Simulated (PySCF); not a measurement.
## Electronic structure of C₄H₁₀AlClO (SMILES CCCC[O][AlH][Cl]) in real space

```xyz
17

C    -1.7024   -1.2126    0.6875
C    -0.7940   -0.7786   -0.4568
C    -0.6298    0.7380   -0.5557
C     0.1174    1.3509    0.6303
O     1.4141    0.8419    0.7460
Al    2.9204    0.1933    0.8095
Cl    3.4354   -1.7002    0.2929
H    -1.2580   -0.9738    1.6506
H    -2.6693   -0.7174    0.6185
H    -1.8634   -2.2876    0.6505
H    -1.2092   -1.1408   -1.3999
H     0.1924   -1.2340   -0.3312
H    -0.0713    0.9750   -1.4647
H    -1.6100    1.2145   -0.6211
H    -0.4232    1.1523    1.5616
H     0.1782    2.4377    0.4953
H     3.9655    1.1534    1.3261
```

Geometry: GFN2-xTB.

Theory: PBE0/pcSseg-1, SCF density, gas phase, non-relativistic in PySCF 2.14.0.

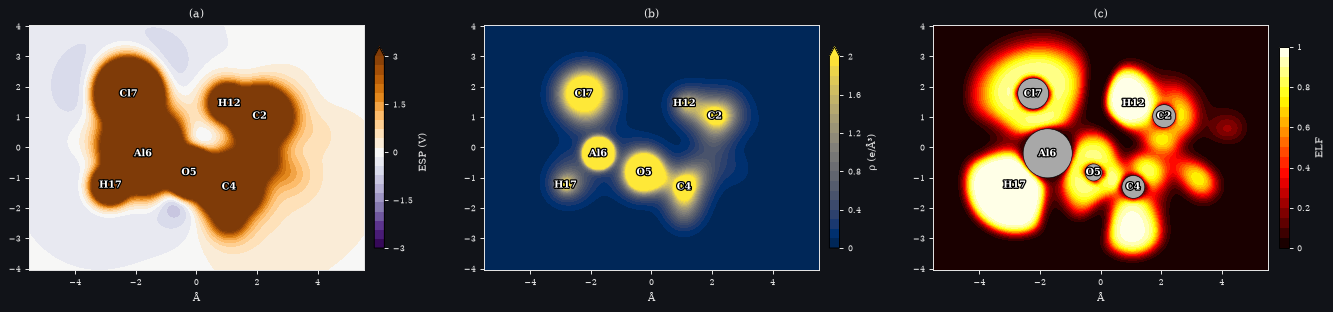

Figure 1. (a) electrostatic potential; (b) total electron density; (c) ELF on the plane of atoms O5, Al6 and Cl7. Grey discs cover the atomic cores in the ELF map.

> Describe what can be read from this map.

Atoms in the plane: C, O, Al, Cl and H.
C–O (1.40 Å): the density is about 2 e/Å³ at the midpoint, with its minimum of 1.7 e/Å³ about 0.5 Å from C; the ELF peaks at about 0.90 between the atoms; a shared but strongly polarised pair.
Al–O (1.64 Å): ρ at the midpoint is about 0.88 e/Å³; the ELF peaks at about 0.80 in the valence shell of O, 0.6 Å from its nucleus, and is about 0.35 at the midpoint.
Al–Cl (2.03 Å): ρ at the midpoint is about 0.83 e/Å³; the ELF peaks at about 0.85 in the valence shell of Cl, 0.9 Å from its nucleus, and is about 0.80 at the midpoint.
C–H (1.09 Å): ρ at the midpoint is about 2 e/Å³; the ELF climbs to about 1 towards the hydrogen, as it does in any bond to H (an ordinary covalent bond to hydrogen).
Al–H (1.51 Å): ρ is about 0.63 e/Å³ halfway; the ELF climbs to about 1 towards the hydrogen.
The ELF also peaks beside O5 and Cl7, away from the bonds: lone-pair regions.
In this plane, outside the dense part of the molecule, the potential is most negative (−0.9 V) near O5.

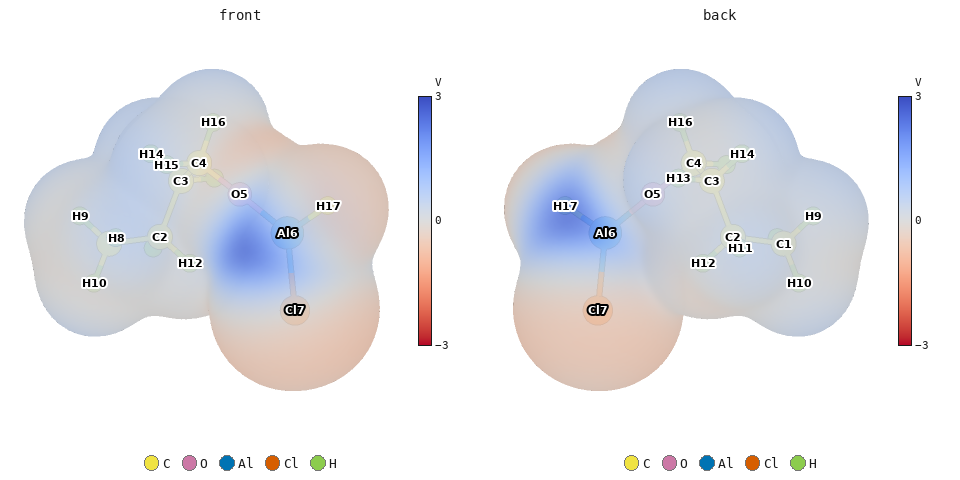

Figure 2. The molecular electrostatic potential painted on the density surface at 0.001 e/bohr³, seen from the front and from behind; red is negative and blue positive.

> Which sites attract a positive test charge, and which a negative one?

A positive charge is drawn to the negative regions and a negative charge to the positive ones. The most negative region (about −0.6 V) lies over Cl7, the most positive (about +2.2 V) over Al6.

> How polar is the molecule by this calculation?

Its dipole moment is 1.87 D.

Time and hardware: the PBE0/pcSseg-1 NMR shielding run behind this (17 atoms in its input) needed 60 s (wall time) on one thread of Arm Neoverse N1, with a peak memory of 0.83 GiB. The host was shared with other jobs, which can slow a run.
